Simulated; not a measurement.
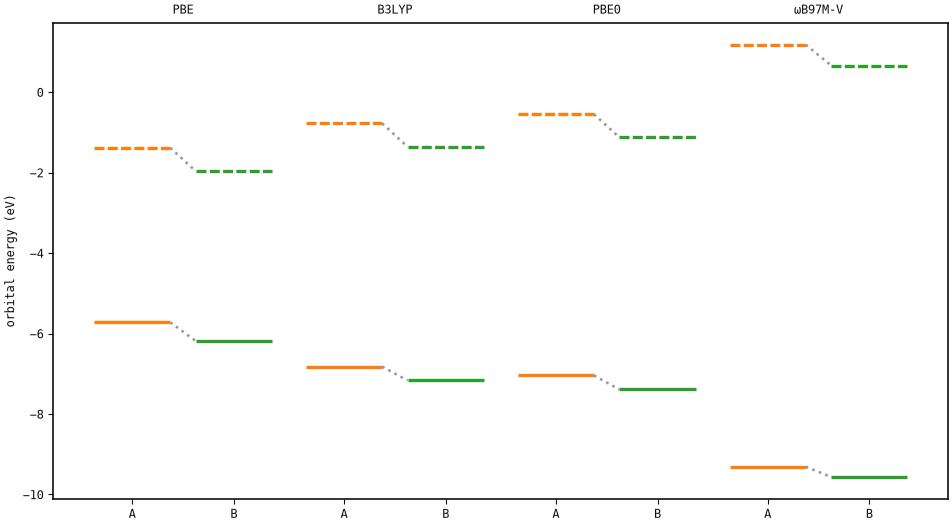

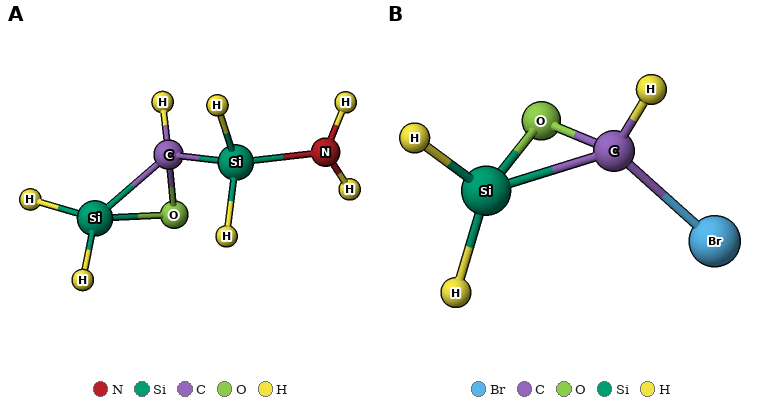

One change: A, CH₇NOSi₂ (SMILES N[SiH2][C@H]1O[SiH2]1), becomes B, CH₃BrOSi (SMILES Br[C@H]1O[SiH2]1). SiNH₄ (bound through Si) on C is replaced by Br. HOMO (solid) and LUMO (dashed) computed in def2-TZVPP at PBE0-D4/def2-TZVP geometries, both minima by their frequencies, gas phase. Empty levels above zero depend strongly on the basis.

Question: What does the change do to HOMO and LUMO?

Answer: PBE: the HOMO falls by 0.46 eV, the LUMO falls by 0.58 eV, and the separation goes from 4.34 to 4.22 eV. B3LYP: the HOMO falls by 0.35 eV, the LUMO falls by 0.58 eV, and the separation goes from 6.05 to 5.81 eV. PBE0: the HOMO falls by 0.35 eV, the LUMO falls by 0.58 eV, and the separation goes from 6.49 to 6.26 eV. ωB97M-V: the HOMO falls by 0.26 eV, the LUMO falls by 0.52 eV, and the separation goes from 10.49 to 10.23 eV.

Question: Do the functionals agree on the effect?

Answer: They agree on the direction for both levels; the HOMO shift lies between −0.46 and −0.26 eV and the LUMO shift between −0.58 and −0.52 eV, while the separations themselves differ by up to 6.2 eV between functionals.

Note: one conformer of each flexible molecule.
